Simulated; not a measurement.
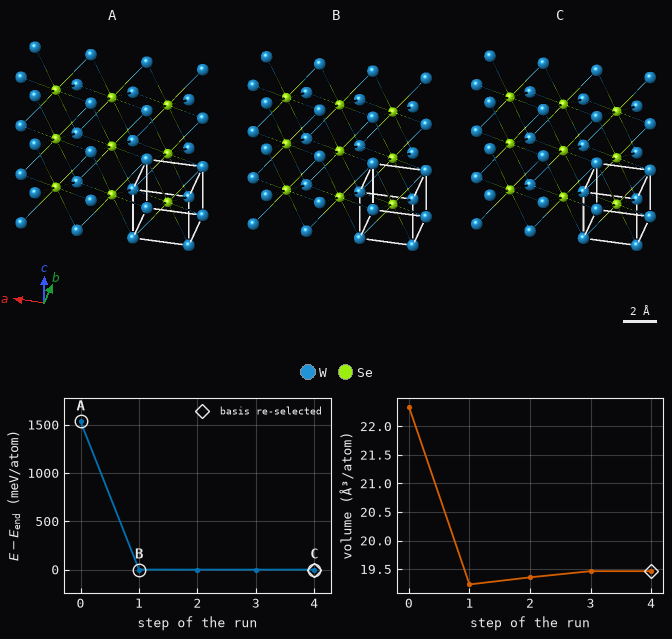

Frames of a relaxation of a crystal of WSe (built on the CsCl (B2) type), marked on the history of the run. The picture is a ball-and-stick view of the cell of the calculation, repeated 3 × 1 × 3 with one cell outlined, seen from a free direction.

Case: no spin polarisation.

Computed with DFT PBE+U, scalar-relativistic, plane waves, PAW.

The input:
```yaml
crystal:
  lattice:
    - [3.5486714803, 0.0, 0.0]
    - [0.0, 3.5486714803, 0.0]
    - [0.0, 0.0, 3.5486714803]
  atoms:
    - { symbol: W, position: [0.0, 0.0, 0.0] }
    - { symbol: Se, position: [0.5, 0.5, 0.5] }
basis:
  ecutwfc: 420
kpoints:
  mp_grid: { grid: [12, 12, 12] }
hamiltonian:
  xc: pbe
  hubbard: { sites: [{ species: W, l: d, u_eff: 6.2 }] }
scf:
  occupations: { method: gaussian, width: 0.1 }
output:
  forces: true
  stress: true
  eigenvalues: true
relax:
  adjacent_minimum: "off"
  f_tol: 0.01
  max_steps: 60
  cell: { stress_tol: 0.05 }
```

Launched with:
```bash
dft run input.yaml --threads 1 --pin off --max-ram 2560MiB --backend cpu --events-out ev --progress --plain --runs-dir out
```

Q: Describe the path.

A: The energy falls by 1534 meV per atom in 3 accepted moves (4 points after the start). All forces vanish by symmetry, so only the cell relaxes. The pressure goes from −21.70 to 0.01 GPa. The SCF was repeated once at an unchanged geometry on a basis and grid sized afresh for the cell, which shifted the energy by 0.5 meV per atom at most. No atom moves by more than 0.005 Å relative to the cell. Cell: a = b = c 3.549 → 3.389 Å (−4.5 %). Volume −12.9 %. Among the contacts that change: W1–Se2 3.073 → 2.935 Å. The space group stays Pm-3m (No. 221). The run may lie on a higher electronic state than the lowest, so the end point isn't shown to be the ground-state structure. Energy changes below include the shifts from bases selected anew. From step 0 to 1: volume −13.9 %, energy −1534 meV per atom. From step 1 to 4: volume +1.2 %, energy −0.3 meV per atom.

Time and hardware: a run of the PBE+U cell relaxation behind this (2 atoms in its input) needed 86 s (wall time) on one thread of Intel Xeon at 2.7 GHz, with a peak memory of 0.55 GiB. The host was shared with other jobs. The program was a development build.
